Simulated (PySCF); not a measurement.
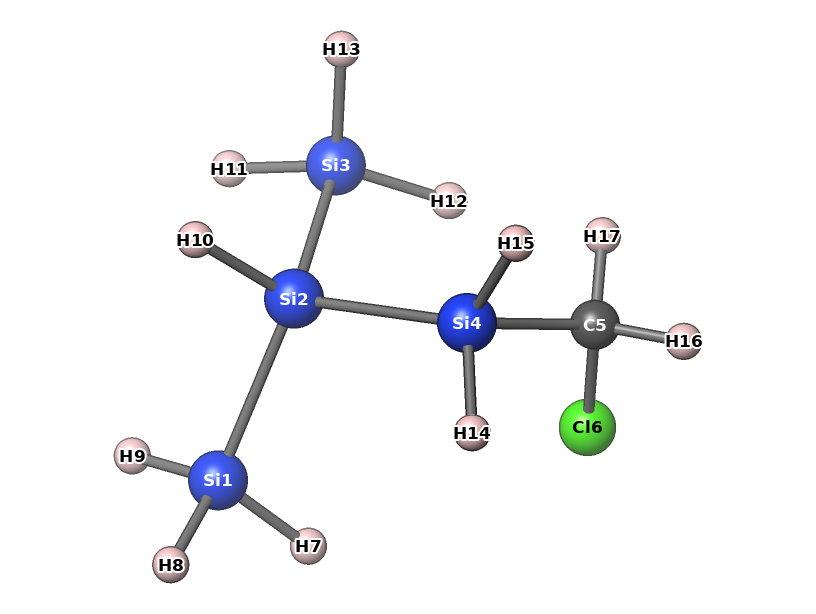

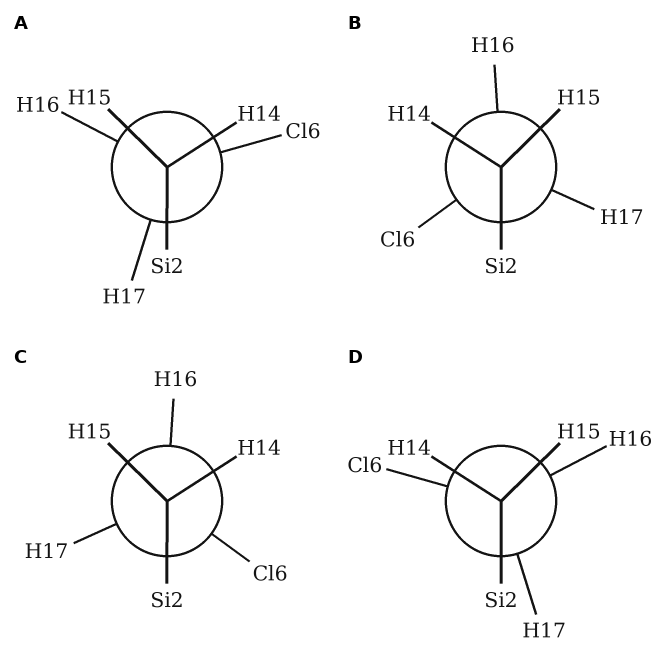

Depth is shown by fading: the farther an atom, the more it takes the colour of the background. Bonds that would overlap in a projection are set slightly apart. Geometry: a frame of a GFN2-xTB molecular-dynamics simulation, not a minimum.

### Which Newman projection shows the view along Si4–C5, with Si4 in front?

C. The torsion angle Si2–Si4–C5–Cl6 is −54°, synclinal (gauche).

Run time: the PBE0/pcSseg-1 NMR shielding run behind this (17 atoms in its input) took 80 s (wall time) on one thread (processor not recorded).
